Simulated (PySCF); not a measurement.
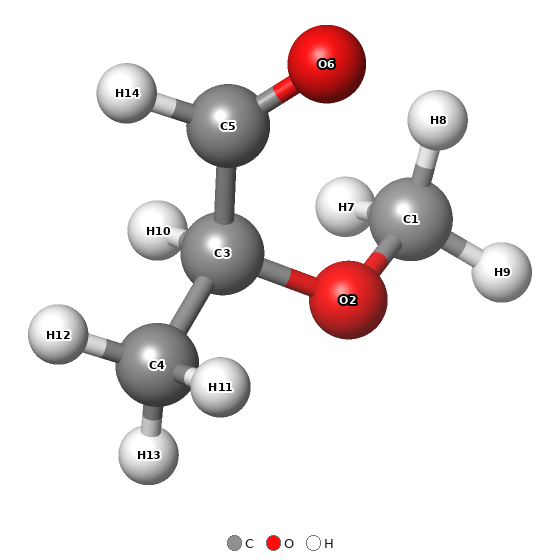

Geometry used (C₄H₈O₂, SMILES CO[C@@H](C)C=O).

Kohn-Sham orbital energies near the frontier, PBE0/def2-SVPD in PySCF 2.14.0, at a GFN2-xTB geometry (no frequency check), isolated molecule; empty levels in grey, levels within 0.03 eV side by side.

> Where do the frontier orbitals lie?

HOMO at −7.19 eV, LUMO at −0.95 eV, 6.23 eV apart.

> On which atoms do HOMO and LUMO mostly sit?

HOMO: O6 32 %, O2 24 %, C5 13 %. LUMO: C5 40 %, O6 34 %, C3 7 % (Löwdin shares).

> List the levels with the atoms that carry most of them (a dash for levels above zero or within 0.03 eV of another, where shares mean little).

```tsv
orbital	energy (eV)	Löwdin shares
LUMO+1	0.68	–
LUMO	−0.95	C5 40 %, O6 34 %, C3 7 %
HOMO	−7.19	O6 32 %, O2 24 %, C5 13 %
HOMO−1	−8.41	O2 42 %, O6 25 %, C1 8 %
HOMO−2	−9.43	O2 44 %, C1 13 %, C3 10 %
```

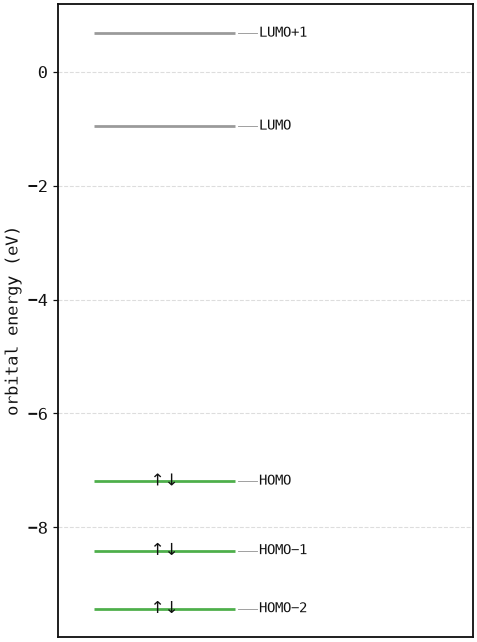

Note: the tight-binding geometry is rougher than a DFT one and adds to the error; one conformer of a flexible molecule; empty levels above zero depend strongly on the basis.

Run time: the TDDFT PBE0/def2-SVPD run behind this (14 atoms in its input) took 17 s (wall time) on one thread of Intel Xeon 6975P-C, with a peak memory of 0.76 GiB. The host was shared with other jobs.
